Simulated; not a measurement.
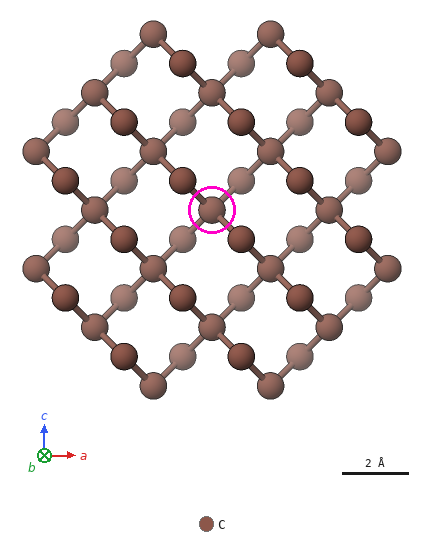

Perfect C. The picture is a ball-and-stick view of the atoms within 5.9 Å of one point, in a slice 3.4 Å thick across the line of sight, seen along the b axis.

Level of theory: DFT, PBEsol, PAW, plane waves. Set-up: plane-wave cutoff 420 eV; k-point mesh 1 × 1 × 1; mesh shifted by (0.25, 0.25, 0.25); collinear spin. Fermi-Dirac smearing of 0.01 eV. A uniform background neutralises the charged cell. The axes drawn are those of the host's conventional cell.

A carbon atom is replaced by indium at the ringed place, in charge state +1. The supercell has 64 sites, and the atoms are relaxed at the host's cell.

> How do the neighbours respond?

In the host the C atom has 4 C at 1.54 Å; the In atom ends with 4 C at 1.88 to 1.92 Å. Of the host's atoms, a carbon atom moves furthest from its site, by 0.37 Å. The cell's net moment is 2.00 μB.

The relaxed defect, seen from the same direction:

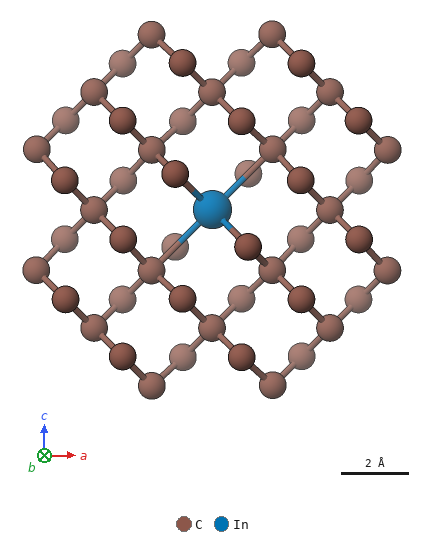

Limits of the set-up: the periodic images lie only 7.1 Å apart, so the values are limited by the cell's size; the cell is charged, on a uniform background, and energies carry no finite-size correction.

The PBEsol relaxation behind this (64 atoms in its input) took 4.3 s (wall time) on one NVIDIA GB200 GPU, with 8 threads of Arm Neoverse V2. Command: `dft run in.yaml --threads 8 --pin off --max-ram 118750MiB --runs-dir r --events-out ev --progress --plain --backend cuda --devices 0, --max-vram 170GiB`. The machine was shared with other jobs. The program was a development build.
